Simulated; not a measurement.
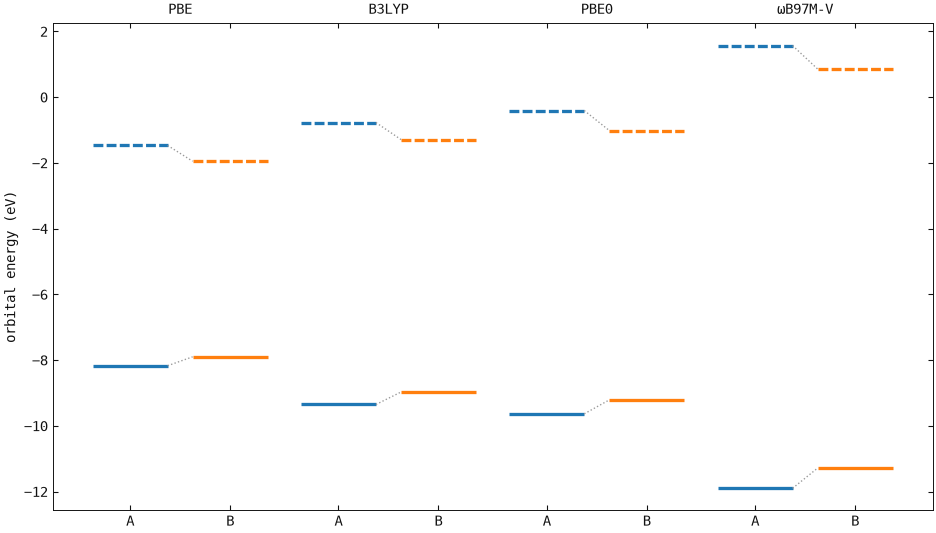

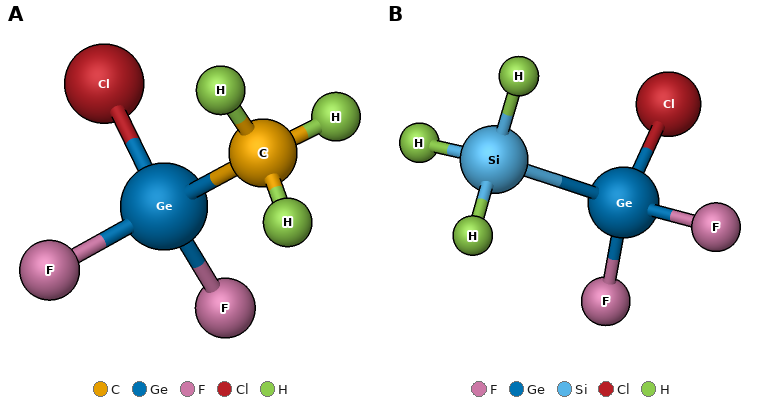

One change: A, CH₃ClF₂Ge (SMILES [CH3][Ge]([F])([F])[Cl]), becomes B, GeSiH₃ClF₂ (SMILES [F][Ge]([F])([SiH3])[Cl]). CH₃ on Ge is replaced by SiH₃. HOMO (solid) and LUMO (dashed) computed in def2-TZVPP at PBE0-D4/def2-TZVP geometries, both minima by their frequencies, gas phase. Empty levels above zero depend strongly on the basis.

Q: What does the change do to HOMO and LUMO?

A: PBE: the HOMO rises by 0.27 eV, the LUMO falls by 0.48 eV, and the separation goes from 6.70 to 5.95 eV. B3LYP: the HOMO rises by 0.38 eV, the LUMO falls by 0.52 eV, and the separation goes from 8.58 to 7.68 eV. PBE0: the HOMO rises by 0.42 eV, the LUMO falls by 0.61 eV, and the separation goes from 9.23 to 8.20 eV. ωB97M-V: the HOMO rises by 0.61 eV, the LUMO falls by 0.71 eV, and the separation goes from 13.47 to 12.14 eV.

Q: Do the functionals agree on the effect?

A: They agree on the direction for both levels; the HOMO shift lies between 0.27 and 0.61 eV and the LUMO shift between −0.71 and −0.48 eV, while the separations themselves differ by up to 6.8 eV between functionals.
